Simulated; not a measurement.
# Run report: Sr2FeCoO6, field-gradient calculation

The run: field-gradient calculation of Sr2FeCoO6 (Fm-3m, 10 atoms in the cell). Method and program: DFT PBE, scalar-relativistic, plane waves, PAW, spin-polarised.

Figures and captions count atoms from 1; the log counts them from 0 in places.

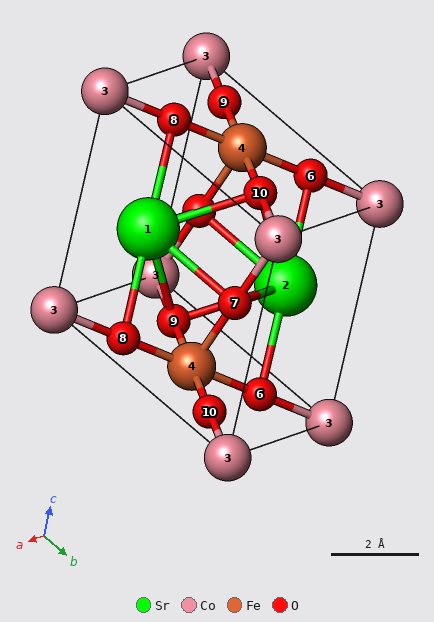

**Figure 1.** The structure (ball-and-stick view of the cell of the calculation, seen slightly off an axis; atoms are numbered from 1 in the order of the input).

### Key numbers

```csv
quantity,value
outcome,converged
space group (tolerance 0.01 Å),Fm-3m (225)
electrons treated,89
free energy,−20103.3810 eV
Fermi energy,10.727 eV
gap on the k-point mesh,none (metallic)
net moment of the cell,5.75 μB
integrated absolute moment,5.92 μB
pressure,−0.01 GPa
field gradient V_zz (10²¹ V/m²),"Sr 0.0004, Sr 0.0004, Co −0.0007, Fe 0.0018, O 13.02, O 13.02, O 13.02, O 13.02 (the first 8 of 10 sites)"
"largest force (length of the vector), held atoms and coordinates included",0.001 eV/Å
hardware,"4 threads of Intel Xeon @ 2.50GHz (Skylake/Cascade Lake), 12 GiB of memory available, shared host"
wall time,14 s (CPU time 44 s)
peak memory,0.79 GiB
```

### Remarks

Warnings of the run: the field gradients leave out spin–orbit coupling; the state was not tested for a lower one.

### Input file
```yaml
crystal:
  lattice:
    - [-2.7091168399, 2.7091168399, 3.8313617413]
    - [2.7091168399, -2.7091168399, 3.8313617413]
    - [2.7091168399, 2.7091168399, -3.8313617413]
  atoms:
    - { symbol: Sr, position: [0.75, 0.25, 0.5] }
    - { symbol: Sr, position: [0.25, 0.75, 0.5] }
    - { symbol: Co, position: [0.0, 0.0, 0.0], spin: 1.98 }
    - { symbol: Fe, position: [0.5, 0.5, 0.0], spin: 2.81 }
    - { symbol: O, position: [0.2514773794, 0.25154241, 0.5030197894] }
    - { symbol: O, position: [0.25154241, 0.7485226206, 6.50306e-05] }
    - { symbol: O, position: [0.7485226206, 0.74845759, 0.4969802106] }
    - { symbol: O, position: [0.74845759, 0.2514773794, 0.9999349694] }
    - { symbol: O, position: [0.2515071628, 0.2515071628, 0.0] }
    - { symbol: O, position: [0.7484928372, 0.7484928372, 0.0] }
basis:
  ecutwfc: 420
  ecutrho_ratio: 4
kpoints:
  mp_grid: { grid: [6, 6, 6] }
hamiltonian:
  xc: pbe
  pseudopotentials: { kind: paw, frozen_core: stored }
scf:
  occupations: { method: gaussian, width: 0.05 }
  lower_state_search: "off"
output:
  forces: true
  stress: true
  eigenvalues: true
  populations: true
  efg:
    contact_densities: true
    quadrupole_moments_barn: { O: -0.02558, Co: 0.42, Fe: 0.16, Sr: 0.305 }
magnetization:
  spin_polarized: true
checkpoint:
  read: start.run
  write: ck
  compress: false
  write_wavefunctions: false
  write_every: 100000
```

Launch command:
```bash
dft run input.yaml --threads 4 --pin off --max-ram 10240MiB --backend cpu --events-out ev --progress --plain --runs-dir out
```

### Output
```
Warning: checkpoint.read: spin seed differs: saved cb77b6d27756…, current c4090fb7091b…; the loaded state replaces the seed-built initial guess (but the starting_ns of a DFT+U solve that opens without the state's occupation matrices), so the run may converge into the producing seed's basin, or, where the symmetry group that follows from this deck's starting moments and starting_ns does not hold the saved magnetisation, lose that magnetisation at its first build. Where atoms have moved since the state was saved, this difference can also decide whether moments are moved with them. A self-consistent run of this deck without the state starts from its starting moments and, under a DFT+U term, its starting_ns
Sr: output.efg is read without spin–orbit coupling, which moves field gradients at and beside such atoms by some per cent and up to a factor of two; PAW files take it under magnetization.noncollinear and magnetization.spin_orbit
Engine: dft, x86_64-unknown-linux-gnu
Pseudopotentials: kind: paw
Pseudopotential: Sr, paw, valence charge 10, recommended cutoff 420 eV (normal), Sr.paw
Pseudopotential: Co, paw, valence charge 17, recommended cutoff 420 eV (normal), Co.paw
Pseudopotential: Fe, paw, valence charge 16, recommended cutoff 420 eV (normal), Fe.paw
Pseudopotential: O, paw, valence charge 6, recommended cutoff 420 eV (normal), O.paw
Functional definition: PBE
  parameter kappa = 0.804
  parameter beta = 0.06672455060314922
  exchange = pbe_x(kappa = kappa, mu = beta*pi^2/3)
  correlation = pbe_c(beta = beta)
Crystal: 10 atoms, lattice volume = 112.478 Å³
Basis set: ecut = 420 eV, 2133 PW (Γ), exchange–correlation on 80×80×80 points (8 copies of the dense FFT grid, shifted against one another)
Bands: 57, of which v1, the nominal top of the filled ones, is band 45 counted from 1 (44 counted from 0)
Symmetry: 8 space group operations
Space group: I4/m (ITA 87), of the structure as read, at distance tolerance 4.8e-5 Å
Magnetic group: BNS 87.75 (UNI 735), of the structure as read, at distance tolerance 4.8e-5 Å
k-points: 36 of 216
Non-local potential: Sr, projectors of the file, l = 0: 3, l = 1: 2, l = 2: 2
Non-local potential: Co, projectors of the file, l = 0: 3, l = 1: 2, l = 2: 3, l = 3: 1
Non-local potential: Fe, projectors of the file, l = 0: 3, l = 1: 2, l = 2: 3, l = 3: 1
Non-local potential: O, projectors of the file, l = 0: 2, l = 1: 2, l = 2: 1
PAW form: soft (Blöchl's): semilocal exchange-correlation on the pseudo side does not see the compensation charge
PAW one-centre angular grid: Sr, 110 points (default); XC on 64 Gauss nodes
PAW one-centre angular grid: Co, 590 points (default); XC on 64 Gauss nodes
PAW one-centre angular grid: Fe, 590 points (default); XC on 64 Gauss nodes
PAW one-centre angular grid: O, 110 points (default); XC on 64 Gauss nodes
Initial density: read from a saved state, or passed on in memory by an earlier SCF of this step, an earlier step, the calling program or the single point that the run made first
Stability of the state it starts from, as read at its close in the collinear treatment: not read negative (Ritz values of 1 − χ₀K, real part plus size of imaginary part, from 0.57 to 1.8, by its mixing steps under the symmetry group of the SCF that read it); its run was given moments
Starting moments: Σ|m| = 4.79 μB on 2 of 10 sites; this step starts from the density that it was given
Initial wavefunctions: pseudopotential atomic-orbital guess
Functional: x = pbe(κ = 0.804, μ = 0.2195149727645171), c = pbe(β = 0.06672455060314922)
iter 1 solved again at ethr=1.46e-6 eV; its pass at ethr=3.10e-3 eV (dr2=1.30e-3 eV) is discarded
SCF iter   1: F=—  HF=-20103.380990 eV  |F-HF|=—  |Δ(HF+E_count)|=         —  Δρ=1.35e-6 (↑1.25e-6 ↓1.35e-6)  dr2=4.86e-9  dr2_m=4.39e-10  M=5.754 μB ∫|m|=5.912 μB  β_m=0.30  ethr=1.46e-6  ⟨swp⟩=3.5  Hψ=28543  notcnv=0
eigensolver tolerance schedule: the retry pair's looser diagonalisation over-reported the residual by 266839.11 of it (diagonalisation noise at an unbounded share of the residual, at the tolerance the schedule requests for it); recorded, not acted on — ethr = c·dr2/N_el stays at c = 1.0e-1
preconditioner: auto → Kerker (q_TF=auto, 2.624 Å⁻¹)  [metal: Δε(μ)=0.036 eV  Ē_g=12.624 eV  σ=0.050 eV  W_gap=0.36  n_scr=26 (ndim 8)  ℏωp=29.1 eV  f_vac=0.001  D(μ)=7.07/eV (n_scr^D=64)]
spin=Collinear: Kerker preconditioning applied to the charge; magnetization (m = ρ↑ − ρ↓) channel mixes plain (no charge-response kernel on spin).
SCF iter   2: F=—  HF=-20103.380989 eV  |F-HF|=—  |Δ(HF+E_count)|=   5.02e-7  Δρ=5.90e-7 (↑4.60e-7 ↓5.90e-7)  dr2=7.51e-10  dr2_m=2.35e-11  M=5.754 μB ∫|m|=5.912 μB  β_m=0.26  ethr=5.46e-12  ⟨swp⟩=9.9  Hψ=22054  notcnv=0
SCF iter   3: F=-20103.380989 eV  HF=-20103.380989 eV  |F-HF|=3.53e-10  |Δ(HF+E_count)|=  6.91e-11  Δρ=4.59e-7 (↑3.42e-7 ↓4.59e-7)  dr2=4.56e-10  dr2_m=4.31e-11  M=5.754 μB ∫|m|=5.912 μB  ethr=1.00e-12  ⟨swp⟩=1.0  Hψ=8573  notcnv=0
SCF 1 converged in 3 iterations: F = -20103.380989 eV  dr2 = 4.56e-10
  greatest PAW one-centre occupation: 1.001 electrons in one spin orbital (limit 2), on the Co atom at site 2 (counted from 0), in its partial waves of l = 0
SCF converged after 3 iterations
Magnetization: 5.7536 μB (47.3768 up, 41.6232 down)
Absolute magnetization: 5.9215 μB (∫|ρ↑−ρ↓|, with the PAW one-centre terms)
Spin contamination: 0.0954 ħ² per cell (⟨S²⟩ above its minimum at these occupations)
Per-site moments (μB) at R_I (Å): [(0.009014018416082029, 1.1174616307393461), (0.009014018416082004, 1.1174616307393461), (1.801166028897471, 0.7949718696505975), (2.5560061018807074, 0.7854269267458036), (0.14895167349504737, 0.7854269267458036), (0.14895167349504734, 0.7854269267458036), (0.1489516734950474, 0.7854269267458037), (0.1489516734950478, 0.7854269267458036), (0.14891686580248592, 0.7854544082840147), (0.14891686580248611, 0.7854544082840149)]
Free energy (F): -20103.380989 eV
Harris-Foulkes:  -20103.380989 eV  (|F-HF|=3.53e-10)
Internal energy: -20103.372155 eV  (E = F + TS)
E sigma→0 (E₀):  -20103.376572 eV
Entropy (-TS):   -0.008834 eV (-0.883 meV/atom)
Fermi energy:    10.726653 eV
--- Per-component energies (eV) ---
  E_band       = -754.365370
  E_kinetic    = 2331.938324
  E_local      = -9714.236070  (includes V_loc(G=0)·N_el)
  E_nonlocal   = 1357.147518
  E_hartree    = 3787.077985
  E_xc         = -1066.793759
  E_vxc        = -1246.886691  (∫ρ·V_xc dr)
  E_paw        = -9204.982260  (= ΣΔE_a)
  E_vpaw       = -1056.499713  (= ΣTr[D̂ρ^β])
  E_aug_tail   = 0.015880  (compensation charges beyond the density's cutoff)
  E_ewald      = -7593.539773
  E_smearing   = -0.008834  (= −TS)
  E_closure    = -0.000000  (closes the sum)
  Σ components = -20103.380989   (vs F -20103.380989, Δ=0.00e0)
--- Forces (eV/Å), atoms counted from 1 ---
  atom   1  Sr     0.00000000     0.00000000     0.00000000
  atom   2  Sr     0.00000000     0.00000000     0.00000000
  atom   3  Co     0.00000000     0.00000000     0.00000000
  atom   4  Fe     0.00000000    -0.00000000     0.00000000
  atom   5  O      0.00047541     0.00060353     0.00000000
  atom   6  O     -0.00060353     0.00047541    -0.00000000
  atom   7  O     -0.00047541    -0.00060353     0.00000000
  atom   8  O      0.00060353    -0.00047541     0.00000000
  atom   9  O      0.00000000     0.00000000     0.00098972
  atom  10  O      0.00000000     0.00000000    -0.00098972
  max |Σ_I F_I| component: 4.34e-19 eV/Å
--- Stress (GPa, compression-positive) ---
       -0.009366       0.000000       0.000000
       -0.000000      -0.009366       0.000000
        0.000000       0.000000      -0.012369
  P = ⅓ Tr σ = -0.0104 GPa (-0.104 kbar)
--- PAW observables at the nuclei: V_zz in 10²¹ V/m², potentials from the cell's mean, atoms counted from 1 ---
  atom   1  Sr V_zz =    +0.000406   η = 0.0000   by run symmetry: allowed   C_q = +0.0030 MHz
            electrostatic potential = -5513.223905 V   contact ρ = 401062.399082 e/Å³   contact ρ_s (e/Å³): all electrons +0.388425, valence +0.387848
  atom   2  Sr V_zz =    +0.000406   η = 0.0000   by run symmetry: allowed   C_q = +0.0030 MHz
            electrostatic potential = -5513.223905 V   contact ρ = 401062.399082 e/Å³   contact ρ_s (e/Å³): all electrons +0.388425, valence +0.387848
  atom   3  Co V_zz =    -0.000730   η = 0.0000   by run symmetry: allowed   C_q = -0.0074 MHz
            electrostatic potential = -3384.408445 V   contact ρ = 114688.002200 e/Å³   contact ρ_s (e/Å³): all electrons -1.437075, valence +3.482225
  atom   4  Fe V_zz =    +0.001806   η = 0.0000   by run symmetry: allowed   C_q = +0.0070 MHz
            electrostatic potential = -3204.302053 V   contact ρ = 100575.888651 e/Å³   contact ρ_s (e/Å³): all electrons -1.803892, valence +4.996235
  atom   5  O  V_zz =   +13.020610   η = 0.0000   by run symmetry: allowed   C_q = -8.0535 MHz
            electrostatic potential = -626.381868 V   contact ρ = 2158.183826 e/Å³   contact ρ_s (e/Å³): all electrons +0.907320, valence +1.113008
  atom   6  O  V_zz =   +13.020610   η = 0.0000   by run symmetry: allowed   C_q = -8.0535 MHz
            electrostatic potential = -626.381868 V   contact ρ = 2158.183826 e/Å³   contact ρ_s (e/Å³): all electrons +0.907320, valence +1.113008
  atom   7  O  V_zz =   +13.020610   η = 0.0000   by run symmetry: allowed   C_q = -8.0535 MHz
            electrostatic potential = -626.381868 V   contact ρ = 2158.183826 e/Å³   contact ρ_s (e/Å³): all electrons +0.907320, valence +1.113008
  atom   8  O  V_zz =   +13.020610   η = 0.0000   by run symmetry: allowed   C_q = -8.0535 MHz
            electrostatic potential = -626.381868 V   contact ρ = 2158.183826 e/Å³   contact ρ_s (e/Å³): all electrons +0.907320, valence +1.113008
  atom   9  O  V_zz =   +13.021674   η = 0.0000   by run symmetry: allowed   C_q = -8.0542 MHz
            electrostatic potential = -626.382004 V   contact ρ = 2158.183865 e/Å³   contact ρ_s (e/Å³): all electrons +0.907323, valence +1.112949
  atom  10  O  V_zz =   +13.021674   η = 0.0000   by run symmetry: allowed   C_q = -8.0542 MHz
            electrostatic potential = -626.382004 V   contact ρ = 2158.183865 e/Å³   contact ρ_s (e/Å³): all electrons +0.907323, valence +1.112949
--- Band table (eV; the first three rows and the last of 72) ---
  k-point 0 ↑: bands = ["-86.6218", "-79.4221", "-49.8272", "-49.8272", "-49.8271", "-45.4002", "-45.4002", "-45.4001", "-22.0526", "-21.9695", "-7.9484", "-6.6006", "-6.6006", "-6.6004", "-6.4201", "-6.4200", "-4.3830", "-4.3830", "-4.3830", "-4.0666", "-4.0665", "-4.0665", "3.7430", "4.5101", "4.5104", "5.4988", "5.4990", "5.4990", "6.2573", "6.2573", "6.2573", "7.3745", "7.3746", "7.3746", "8.6048", "8.6049", "8.8814", "8.8815", "8.8815", "9.6377", "9.6377", "9.6377", "9.7879", "9.7880", "9.7880", "10.0532", "10.0532", "10.0532", "13.4593", "13.4596", "16.0090", "16.0092", "17.0170", "17.6304", "17.6304", "17.6305", "18.6924"]
  k-point 1 ↑: bands = ["-86.6219", "-79.4221", "-49.8272", "-49.8272", "-49.8271", "-45.4002", "-45.4002", "-45.4001", "-22.0446", "-21.9755", "-7.9352", "-6.7130", "-6.7128", "-6.7049", "-6.5196", "-6.4092", "-4.2731", "-4.2133", "-4.2133", "-4.0482", "-4.0482", "-3.9040", "3.9380", "4.5075", "4.8286", "5.3355", "5.5981", "5.5984", "5.6329", "6.2373", "6.2373", "7.1276", "7.1276", "7.3764", "8.3301", "8.5930", "8.6680", "9.0267", "9.0268", "9.5993", "9.5994", "9.6620", "9.6621", "9.6670", "9.8354", "9.8354", "10.0318", "10.1728", "12.7452", "13.4571", "16.4751", "16.4822", "17.6563", "17.9085", "18.1482", "18.1483", "18.7347"]
  k-point 2 ↑: bands = ["-86.6219", "-79.4221", "-49.8272", "-49.8272", "-49.8271", "-45.4002", "-45.4002", "-45.4001", "-22.0286", "-21.9875", "-7.9460", "-6.9025", "-6.9024", "-6.8998", "-6.6261", "-6.3874", "-4.0410", "-4.0113", "-4.0112", "-3.9060", "-3.9060", "-3.6337", "4.0372", "4.5019", "4.7190", "4.9816", "5.8306", "5.8309", "6.0726", "6.2438", "6.2438", "6.7129", "6.7129", "7.3810", "7.7982", "8.2550", "8.6122", "8.8989", "8.8989", "9.1243", "9.1243", "9.4555", "9.7051", "9.7051", "9.8353", "9.8353", "9.9895", "10.8250", "11.1854", "13.4527", "17.4348", "17.5549", "18.4312", "18.8247", "19.1956", "19.2675", "19.3745"]
  k-point 35 ↓: bands = ["-84.3078", "-76.1298", "-47.5721", "-47.5721", "-47.5720", "-42.1961", "-42.1961", "-42.1961", "-22.0119", "-21.9852", "-7.7451", "-6.7568", "-6.7568", "-6.7139", "-6.3734", "-6.0751", "-3.9813", "-3.9813", "-3.9098", "-3.7107", "-3.7107", "-3.4703", "4.5171", "5.1217", "5.5287", "5.5535", "6.4620", "6.4620", "7.2077", "7.2077", "7.2813", "7.6636", "7.6636", "7.8622", "8.3966", "8.8420", "8.8420", "9.3710", "9.3710", "9.6981", "10.3622", "10.9176", "11.1048", "11.1048", "11.5617", "11.7225", "11.8328", "11.8328", "13.0071", "14.8955", "18.0725", "18.2932", "18.7259", "18.8856", "19.0153", "20.3493", "20.3493"]
--- Löwdin populations: 10 sites ---
  site symbol       q [e]    m [muB]
     0     Sr      8.2891     0.0102
     1     Sr      8.2891     0.0102
     2     Co     15.7275     1.7833
     3     Fe     14.7376     2.6020
     4      O      6.8767     0.2195
     5      O      6.8767     0.2195
     6      O      6.8767     0.2195
     7      O      6.8767     0.2195
     8      O      6.8768     0.2194
     9      O      6.8768     0.2194
  spilling = 0.007824 (of n_electrons = 89.000000)
```

### File populations.tsv
```
# site	symbol	l	j	q_up	q_dn
# orbitals = lowdin
# n_electrons = 89.000000
# spilling = 0.007824
0	Sr	0_4S	-	0.982626	0.982402
0	Sr	0_5S	-	0.175936	0.168481
0	Sr	1_4P	-	2.991067	2.988560
1	Sr	0_4S	-	0.982626	0.982402
1	Sr	0_5S	-	0.175936	0.168481
1	Sr	1_4P	-	2.991067	2.988560
2	Co	0_3S	-	0.991971	0.992250
2	Co	0_4S	-	0.244733	0.238846
2	Co	1_3P	-	2.997762	2.997865
2	Co	2_3D	-	4.520968	2.743137
3	Fe	0_3S	-	0.990957	0.991288
3	Fe	0_4S	-	0.241143	0.230000
3	Fe	1_3P	-	2.997057	2.997031
3	Fe	2_3D	-	4.440623	1.849484
4	O	0_2S	-	0.931790	0.911627
4	O	1_2P	-	2.616307	2.416989
5	O	0_2S	-	0.931790	0.911627
5	O	1_2P	-	2.616307	2.416989
6	O	0_2S	-	0.931790	0.911627
6	O	1_2P	-	2.616307	2.416989
7	O	0_2S	-	0.931790	0.911627
7	O	1_2P	-	2.616307	2.416989
8	O	0_2S	-	0.931794	0.911632
8	O	1_2P	-	2.616298	2.417032
9	O	0_2S	-	0.931794	0.911632
9	O	1_2P	-	2.616298	2.417032
```

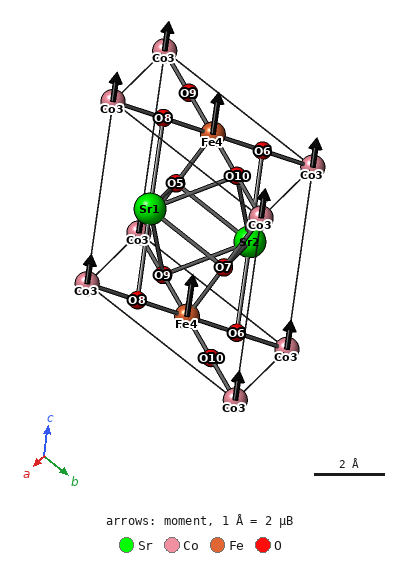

**Figure 2.** Magnetic moments of the sites as black arrows (ball-and-stick view of the cell of the calculation, seen slightly off an axis; atoms are numbered from 1 in the order of the input); small moments hardly show. The run is collinear, so the axis drawn is arbitrary. Site moments: Fe4 (2.56 μB); Co3 (1.80 μB); all 6 O atoms (0.15 μB). They are counted near the atoms and needn't add up to the moment of the cell.
